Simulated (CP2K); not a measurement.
# revPBE-D3(BJ)/TZV2P-MOLOPT-PBE-GTH (core potential) run of SiNH5 (SMILES [SiH3]N)

Aim: the vertical singlet–triplet gap of SiNH5 at revPBE-D3(BJ)/TZV2P-MOLOPT-PBE-GTH (core potential), from 2 runs. 

The calculation is run with CP2K 2026.2.

## Step 1: The structure to begin with

SiNH5: 7 atoms, total charge 0, spin state singlet. SMILES: `[SiH3]N`. Geometry: relaxed at PBE0-D4/def2-TZVP.

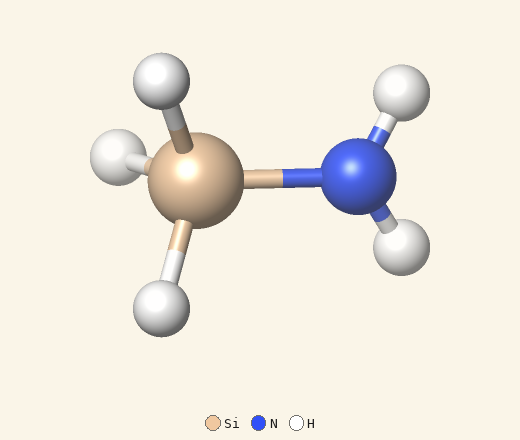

Viewed from a chosen angle; silicon light orange, nitrogen blue, hydrogen white.

## Step 2: The energy at revPBE-D3(BJ)/TZV2P-MOLOPT-PBE-GTH (core potential)

File qs.inp:

```
&GLOBAL
   PROJECT qs
   RUN_TYPE ENERGY
   PRINT_LEVEL MEDIUM
&END GLOBAL
&FORCE_EVAL
   METHOD QS
   &DFT
      BASIS_SET_FILE_NAME BASIS_MOLOPT_UZH
      POTENTIAL_FILE_NAME POTENTIAL_UZH
      CHARGE 0
      MULTIPLICITY 1
      &QS
         METHOD GPW
         EPS_DEFAULT 1.0E-10
      &END QS
      &MGRID
         CUTOFF 400
         REL_CUTOFF 50
         NGRIDS 4
      &END MGRID
      ! no periodic images
      &POISSON
         PERIODIC NONE
         POISSON_SOLVER MULTIPOLE
      &END POISSON
      &SCF
         SCF_GUESS ATOMIC
         EPS_SCF 1.0E-06
         MAX_SCF 50
         &OT ON
            MINIMIZER DIIS
            PRECONDITIONER FULL_ALL
         &END OT
         &OUTER_SCF
            EPS_SCF 1.0E-06
            MAX_SCF 5
         &END OUTER_SCF
      &END SCF
      ! functional
      &XC
         &XC_FUNCTIONAL
            &PBE
               PARAMETRIZATION REVPBE
            &END PBE
         &END XC_FUNCTIONAL
         &VDW_POTENTIAL
            POTENTIAL_TYPE PAIR_POTENTIAL
            &PAIR_POTENTIAL
               TYPE DFTD3(BJ)
               PARAMETER_FILE_NAME dftd3.dat
               REFERENCE_FUNCTIONAL revPBE
               R_CUTOFF 15
            &END PAIR_POTENTIAL
         &END VDW_POTENTIAL
      &END XC
      &PRINT
         &MOMENTS
            PERIODIC F
            REFERENCE COM
            MAX_MOMENT 1
         &END MOMENTS
         &MO_CUBES
            NLUMO 5
            NHOMO -1
            WRITE_CUBE F
         &END MO_CUBES
         &HIRSHFELD OFF
         &END HIRSHFELD
      &END PRINT
   &END DFT
   ! structure
   &SUBSYS
      &CELL
         ABC [angstrom] 10.4 9.9 10
         PERIODIC NONE
      &END CELL
      &COORD
         UNIT bohr
         Si    -0.7804758    -0.5531228    -0.7981258
         N      1.1560589     0.6588908     1.5141997
         H     -0.0346198    -3.2244964    -1.2346148
         H     -3.4263947    -0.4102406     0.1302777
         H     -0.6952869     0.7610494    -3.2956257
         H      0.7399790     2.3399156     2.3044832
         H      3.0407583     0.4280419     1.3793678
      &END COORD
      &TOPOLOGY
         &CENTER_COORDINATES
         &END CENTER_COORDINATES
      &END TOPOLOGY
      &KIND Si
         BASIS_SET TZV2P-MOLOPT-PBE-GTH-q4
         POTENTIAL GTH-PBE-q4
      &END KIND
      &KIND N
         BASIS_SET TZV2P-MOLOPT-PBE-GTH-q5
         POTENTIAL GTH-PBE-q5
      &END KIND
      &KIND H
         BASIS_SET TZV2P-MOLOPT-PBE-GTH-q1
         POTENTIAL GTH-PBE-q1
      &END KIND
   &END SUBSYS
&END FORCE_EVAL
```

Command:

```
$ OMP_NUM_THREADS=1 cp2k.psmp -i qs.inp -o qs.out
```

Standard output:

```text
CP2K| version string:                                       CP2K version 2026.2
[...]
 GLOBAL| Method name                                                        CP2K
[...]
 GLOBAL| Run type                                                         ENERGY
[...]
 DFT| Spin restricted Kohn-Sham (RKS) calculation                            RKS
 DFT| Multiplicity                                                             1
[...]
 DFT| Charge                                                                   0
[...]
 FUNCTIONAL| PBE:
[...]
 QS| Method:                                                                 GPW
[...]
 QS| Density cutoff [a.u.]:                                                200.0
[...]
 QS| Relative density cutoff [a.u.]:                                        25.0
[...]
                             - Atoms:                                          7
[...]
                             - Spherical basis functions:                    128
[...]
 Number of electrons:                                                         14
[...]
     1 OT DIIS     0.15E+00    1.4     0.14949502       -14.1417330197 -1.41E+01
[...]
    48 OT DIIS     0.15E+00    1.6     0.00000071       -16.8927179848 -2.23E-10
  *** SCF run converged in    48 steps ***
[...]
  Overlap energy of the core charge distribution:               0.00000025619026
  Self energy of the core charge distribution:                -42.13742426610188
  Core Hamiltonian energy:                                     12.12709092975444
  Hartree energy:                                              18.71904827111270
  Exchange-correlation energy:                                 -5.59234565296416
  Dispersion energy:                                           -0.00908752274301
  Total energy:                                               -16.89271798475165
[...]
                     Mulliken Population Analysis
 #  Atom  Element  Kind  Atomic population                           Net charge
       1     Si       1          3.547549                              0.452451
       2     N        2          5.262262                             -0.262262
       3     H        3          1.092935                             -0.092935
       4     H        3          1.093144                             -0.093144
       5     H        3          1.106073                             -0.106073
       6     H        3          0.949008                              0.050992
       7     H        3          0.949030                              0.050970
 # Total charge                             14.000000                  0.000000
[...]
  Dipole moment [Debye]
    X=  0.8737044E+00 Y=  0.8975592E+00 Z=  0.3057832E+00  Total=      1.2893701
[...]
 WARNING : did not converge in ot_eigensolver
 number of iterations          299  exceeded maximum
 current gradient / target gradient   8.4911685062595565E-004  /    1.0000000000000001E-005
[...]
 HOMO - LUMO gap [eV] :    5.522846
 ENERGY| Total FORCE_EVAL ( QS ) energy [hartree]            -16.892717984751652
[...]
```

Wall time 78 s (1 thread of Arm Neoverse V1, shared host); peak memory 0.79 GiB.

## Step 3: The triplet

File molecule.xyz:

```xyz
7

Si    -0.413010    -0.292700    -0.422350
N      0.611760     0.348670     0.801280
H     -0.018320    -1.706330    -0.653330
H     -1.813170    -0.217090     0.068940
H     -0.367930     0.402730    -1.743970
H      0.391580     1.238230     1.219480
H      1.609100     0.226510     0.729930
```

File calc.inp:

```
&GLOBAL
    PROJECT_NAME calc
    RUN_TYPE ENERGY
    PRINT_LEVEL MEDIUM
&END

&FORCE_EVAL
    METHOD QS
    &DFT
        BASIS_SET_FILE_NAME BASIS_MOLOPT_UZH
        POTENTIAL_FILE_NAME POTENTIAL_UZH
        MULTIPLICITY 3
        UKS T
        &QS
            METHOD GPW
            EPS_DEFAULT 1.0E-10
        &END
        &MGRID
            CUTOFF 400
            REL_CUTOFF 50
            NGRIDS 4
        &END
        &POISSON
            PERIODIC NONE
            POISSON_SOLVER MULTIPOLE
        &END
        &SCF
            SCF_GUESS ATOMIC
            EPS_SCF 1.0E-05
            MAX_SCF 40
            &OT
                MINIMIZER DIIS
                PRECONDITIONER FULL_ALL
            &END
            &OUTER_SCF
                EPS_SCF 1.0E-05
                MAX_SCF 2
            &END
        &END
        &XC
            &XC_FUNCTIONAL
                &PBE
                    PARAMETRIZATION REVPBE
                &END
            &END
            &VDW_POTENTIAL
                POTENTIAL_TYPE PAIR_POTENTIAL
                &PAIR_POTENTIAL
                    TYPE DFTD3(BJ)
                    PARAMETER_FILE_NAME dftd3.dat
                    REFERENCE_FUNCTIONAL revPBE
                    R_CUTOFF 15
                &END
            &END
        &END
        &PRINT
            &MOMENTS
                PERIODIC F
                REFERENCE COM
                MAX_MOMENT 1
            &END
            &MO_CUBES
                NLUMO 2
                NHOMO -1
                WRITE_CUBE F
            &END
            &HIRSHFELD OFF
            &END
        &END
    &END
    &SUBSYS
        &CELL
            ABC 10.4 9.9 10
            PERIODIC NONE
        &END
        &TOPOLOGY
            COORD_FILE_NAME molecule.xyz
            COORD_FILE_FORMAT XYZ
            &CENTER_COORDINATES
            &END
        &END
        &KIND Si
            BASIS_SET TZV2P-MOLOPT-PBE-GTH-q4
            POTENTIAL GTH-PBE-q4
        &END
        &KIND N
            BASIS_SET TZV2P-MOLOPT-PBE-GTH-q5
            POTENTIAL GTH-PBE-q5
        &END
        &KIND H
            BASIS_SET TZV2P-MOLOPT-PBE-GTH-q1
            POTENTIAL GTH-PBE-q1
        &END
    &END
&END
```

Command:

```
$ OMP_NUM_THREADS=1 cp2k.psmp -i calc.inp > calc.out 2>&1
```

Standard output, shortened:

```text
CP2K| version string:                                       CP2K version 2026.2
[...]
 GLOBAL| Method name                                                        CP2K
[...]
 GLOBAL| Run type                                                         ENERGY
[...]
 DFT| Spin unrestricted (spin-polarized) Kohn-Sham calculation               UKS
 DFT| Multiplicity                                                             3
[...]
 DFT| Charge                                                                   0
[...]
 FUNCTIONAL| PBE:
[...]
 QS| Method:                                                                 GPW
[...]
 QS| Density cutoff [a.u.]:                                                200.0
[...]
 QS| Relative density cutoff [a.u.]:                                        25.0
[...]
                             - Atoms:                                          7
[...]
                             - Spherical basis functions:                    128
[...]
 Number of electrons:                                                          8
[...]
     1 OT DIIS     0.15E+00    2.0     0.09073252       -14.4256870333 -1.44E+01
[...]
     9 OT DIIS     0.15E+00    2.8     0.00000366       -16.6901585688 -5.30E-08
  *** SCF run converged in     9 steps ***
[...]
  Overlap energy of the core charge distribution:               0.00000025619018
  Self energy of the core charge distribution:                -42.13742426610188
  Core Hamiltonian energy:                                     12.06062596227708
  Hartree energy:                                              18.87075820288581
  Exchange-correlation energy:                                 -5.47503120134991
  Dispersion energy:                                           -0.00908752272455
  Total energy:                                               -16.69015856882327
[...]
                     Mulliken Population Analysis
 #  Atom  Element  Kind  Atomic population (alpha,beta) Net charge  Spin moment
       1     Si       1         2.731089     1.645719    -0.376807     1.085370
       2     N        2         2.479111     2.039604     0.481285     0.439507
       3     H        3         0.525875     0.510959    -0.036834     0.014916
[...]
  Dipole moment [Debye]
    X=  0.7688839E+00 Y=  0.5986777E+00 Z=  0.6511729E+00  Total=      1.1720169
[...]
 HOMO - LUMO gap [eV] :    1.472575
 ENERGY| Total FORCE_EVAL ( QS ) energy [hartree]            -16.690158568823268
[...]
```

Wall time 2.2 min (1 thread of Arm Neoverse V1, shared host); peak memory 1 GiB.

## Step 4: What came out

At revPBE-D3(BJ)/TZV2P-MOLOPT-PBE-GTH (core potential):

| quantity | value |
| --- | --- |
| singlet: total energy | -16.89272 Eh |
| singlet: dipole moment | 1.29 D |
| singlet: HOMO energy | -5.98 eV |
| singlet: LUMO energy | -0.46 eV |
| singlet: HOMO–LUMO gap | 5.52 eV |
| singlet: dispersion energy | -23.86 kJ/mol |
| triplet: total energy | -16.69016 Eh |
| triplet: dipole moment | 1.17 D |
| triplet: HOMO energy (highest over α and β) | -1.67 eV |
| triplet: dispersion energy | -23.86 kJ/mol |
| triplet: ⟨S²⟩ | 2.005 |
| vertical energy of the triplet above the singlet | 5.512 eV |

At this shape the triplet lies 5.51 eV (532 kJ/mol) above the singlet.
